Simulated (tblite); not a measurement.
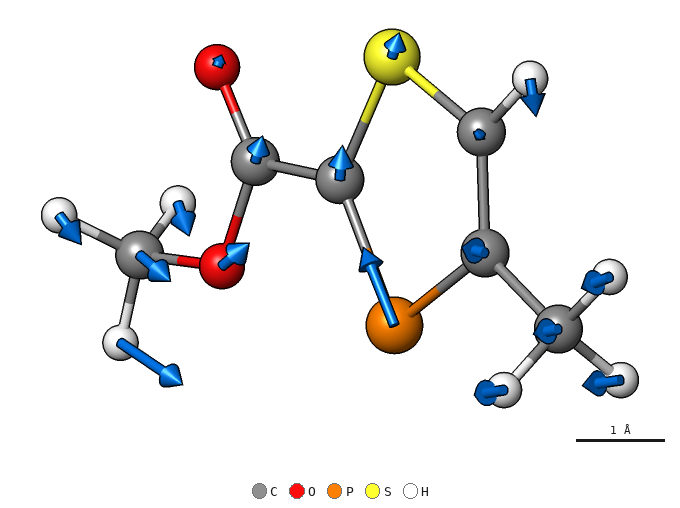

A relaxation of C6H7O2PS. The starting structure is drawn; blue arrows show the displacements, magnified 5 times. The two geometries are superimposed by the best rigid fit.

A ball-and-stick model, seen from a free direction.

The calculation used tblite 0.8.0, GFN2-xTB geometry optimisation, gas phase. 

### What did the optimiser do to the structure, and how much energy did it gain?

An H atom moves most after the best rigid fit: 0.23 Å. Largest moves by element: H 0.23 Å, P 0.21 Å, C 0.12 Å, O 0.10 Å, S 0.07 Å. Some distances before and after: C–P 1.863 → 1.721 Å, C–P 1.842 → 1.781 Å, C–C 1.387 → 1.358 Å, C–O 1.440 → 1.417 Å. Among the angles between lasting bonds that change: P–C–C 117.3° → 121.4°, C–P–C 89.6° → 92.5°, C–C–P 124.5° → 121.7°. After 42 geometry steps the energy has fallen by 9.62 kcal/mol.

Run time: the GFN2-xTB geometry optimisation behind this (17 atoms in its input) took 0.37 s of wall time on one thread of Arm Neoverse V1, with a peak memory of 0.18 GiB. The host was shared with other jobs, which can slow a run.
